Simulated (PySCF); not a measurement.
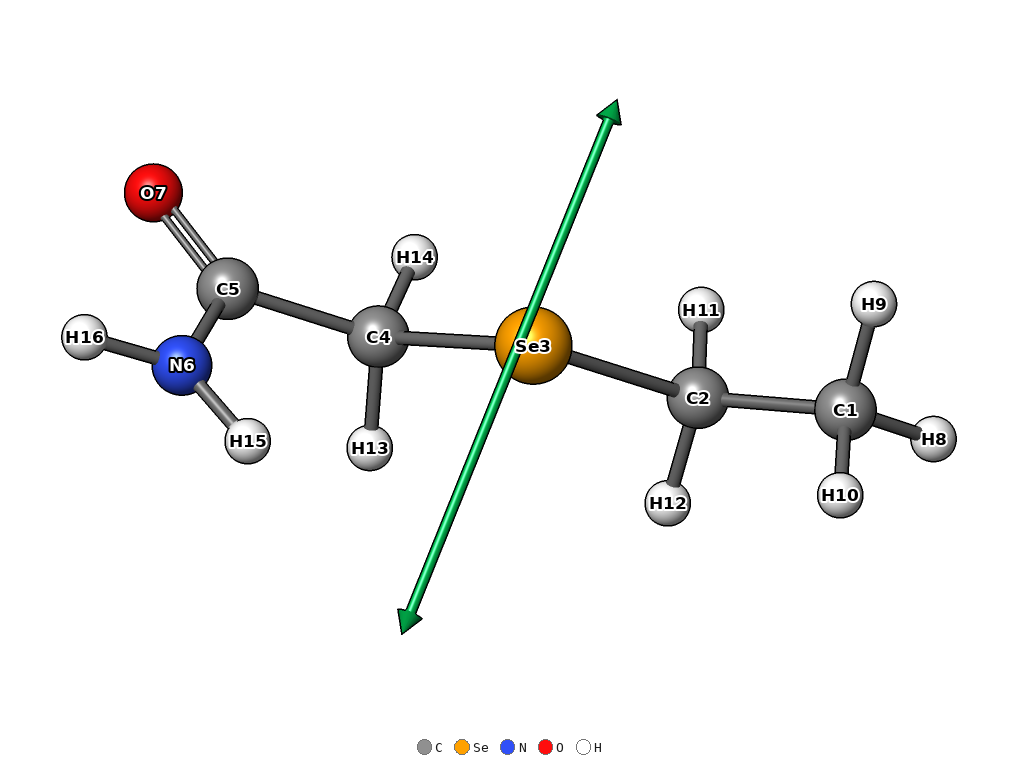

The double arrow shows the direction of the transition dipole to excited singlet state 5 (its length means nothing). Computed geometry: GFN2-xTB optimisation. No frequency run is at hand to confirm it as a minimum. Level of theory: TDDFT PBE0/def2-SVPD, vertical, gas phase, core orbitals frozen in the response (PySCF 2.14.0).

### Give its energy, strength and character.

5.97 eV (208 nm), oscillator strength 0.036, mainly HOMO → LUMO+3 (weight 0.97); transition dipole 1.26 D.

The geometry is semi-empirical. Around Se such bond lengths and angles can be off by a tenth of an ångström or more and by several degrees, and values that hang on the shape move with them.

The TDDFT PBE0/def2-SVPD run behind this (16 atoms in its input) took 36 s of wall time on one thread of Arm Neoverse V2, with a peak memory of 0.94 GiB. The host was shared with other jobs.
